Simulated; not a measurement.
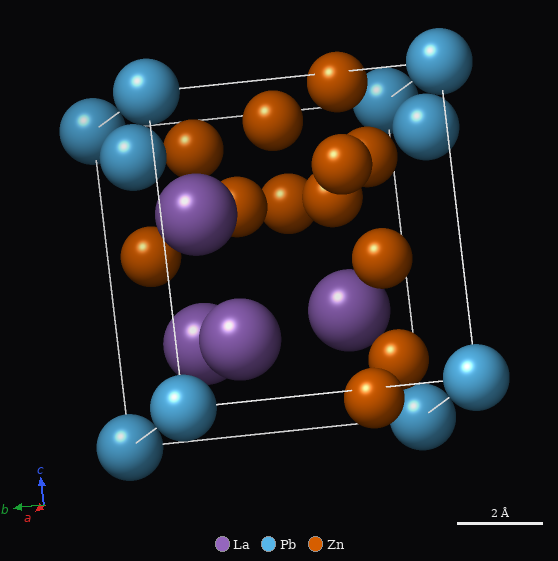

The crystal in a spheres-only representation, seen from a general direction. Thin lines show the simulation cell, with boundary atoms drawn in all their periodic places.

Its composition is La₂Zn₅Pb. The structure is triclinic, space group P1. The atoms show no order inside the cell. The cell has 16 atoms, namely 4 La, 10 Zn, 2 Pb.

The structure is a made-up disordered cell; no relaxation was done. It was run through an electronic-structure code as a DFT input.

At this level of theory the cell isn't at rest (force components up to 2.3 eV/Å), so its distances can differ from those at equilibrium, the more so the softer the solid.

The run behind this (16 atoms in its input) took 4.2 min (wall time) on 2 threads (processor not recorded). The program was a development build.
